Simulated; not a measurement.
## 1T-TiSeTe under TaGe2P4, AC: dipole of the cell against applied field, fitted and tested on a withheld row

System: 1T-TiSeTe under TaGe2P4, AC, 1 Te, 1 Ti, 1 Se, 4 P, 2 Ge and 1 Ta in the cell. Cell as run: a = 3.521, b = 3.521, c = 33.441 Å, angles 90.0, 90.0, 120.0°, 10 atoms. From the study “Stack of 1T-TiSeTe under TaGe2P4, shifted by two thirds of the diagonal in a perpendicular field”.

Method: plane-wave DFT, PBEsol-D3(BJ), built-in PAW; response to a field along the normal, atoms held. The program's warnings: xc potential rough in thin density. There is no gap over 0.03 eV, with or without the field. The first relaxation ran with spin and lost its moment, and the later runs have none; other magnetic states were not tried. Spin-orbit coupling is left out, which matters for the bands of elements this heavy. The outer anions sit over the metal atoms, one of several polytypes of such layers and not the lowest for every compound.

The table, with one value held back:

```csv
applied field (V/Å),dipole of the cell (e·Å)
-0.25,-0.3020
-0.03,-0.0702
0,-0.0386
0.03,-0.0070
0.15,?
0.25,0.2248
```

**Question.** What dipole of the cell should the row at applied field = 0.15 V/Å hold? Fit a suitable law to the other rows.

**Law.** In a weak field the induced dipole is proportional to the field, so the points should lie on a straight line whose intercept is the permanent dipole. In symbols, p = c0 + c1 F, with dipole of the cell in e·Å.

**Fit.** Least squares on 5 rows: the means are 0 for F and -0.0386 for the value; the sums about the means are Sxx = 0.1268 and Sxy = 0.133596. So c1 = Sxy/Sxx = 1.0536 and c0 = -0.0386 − c1 × 0 = -0.0386.

```csv
applied field (V/Å),computed,fit,computed − fit
-0.25,-0.3020,-0.30200,0.00000
-0.03,-0.0702,-0.07021,0.00001
0,-0.0386,-0.03860,0.00000
0.03,-0.0070,-0.00699,-0.00001
0.25,0.2248,0.22480,0.00000
```

The slope, 1.05 e Å²/V, is the response of the cell; times 14.40 eV Å it is a polarisability volume α of 15.2 Å³. Over the cell's area of 10.73 Å², 4πα/A = 17.8 Å, which in a slab model is d (1 − 1/ε).

**Prediction.** At applied field = 0.15 V/Å the law predicts 0.11944 e·Å. The computed value is 0.1194 e·Å, within one unit of its last digit of the prediction. The row lies between fitted rows, so this is an interpolation. The miss is of the size of the rounding of the printed values.

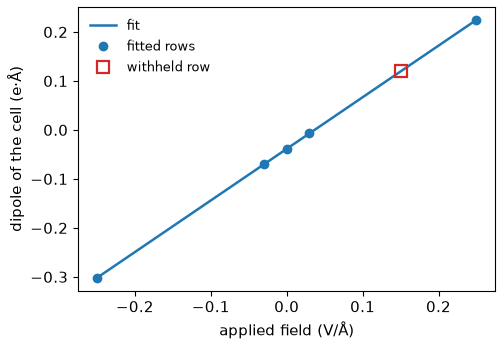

The rows, the fitted law and the withheld row.

Wall times in the study that this comes from, which may hold more runs than are used here (PBEsol-D3(BJ), TaTiGe2TeP4Se, 10 atoms, k-mesh 18×18×1, cutoff 420 eV), all on 4 threads of Intel Xeon Platinum 8488C (Sapphire Rapids), shared host:

| run | runs | wall time |
| --- | --- | --- |
| SCF, bands and DOS | 2 | 54 to 57 s each |
| SCF and bands | 4 | 31 to 35 s each |

[Logs are printed without paths, hosts, clocks, repeated set-up lines and the standing remarks that a program may print on its own settings, such as how far it seeks lower states.]

[Hosts, paths, dates, database ids (printed as entryN), source tags and the programs' standing remarks are cut or masked in the printed files.]

[Maps of the electrostatic potential energy from the program leave out the sawtooth potential of an applied field or a dipole correction, so their vacuum need not be flat; planar profiles and work functions include it.]
